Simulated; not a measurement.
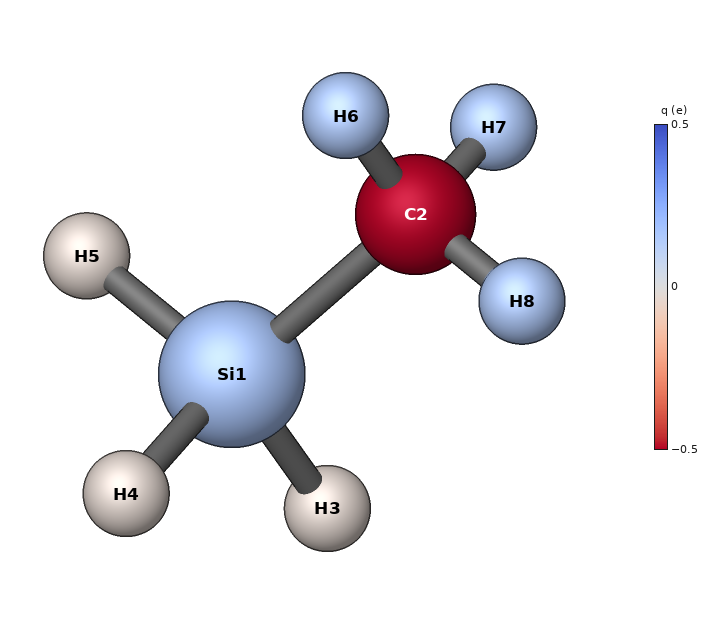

Atoms are coloured by their Mulliken charges. Computed geometry: PBE0-D4/def2-TZVP optimisation. Properties computed with RKS PBE0-D4/def2-TZVP.

Which atom carries the highest charge (most positive or least negative)?

Answer. Si1 (0.16 e).

And the lowest?

Answer. C2 (−0.50 e).

List the Mulliken charges.

```tsv
atom	value (e)
Si1	0.16
C2	−0.50
H3	−0.03
H4	−0.03
H5	−0.03
H6	0.14
H7	0.14
H8	0.14
```

Mulliken values depend strongly on the basis set and can even reverse the polarity of a bond.

Time and hardware: the PBE0-D4/def2-TZVP vibrational analysis behind this (8 atoms in its input) took 11 s (wall time) on 8 threads of Arm Neoverse V2. The host was shared with other jobs. The program was a development build.
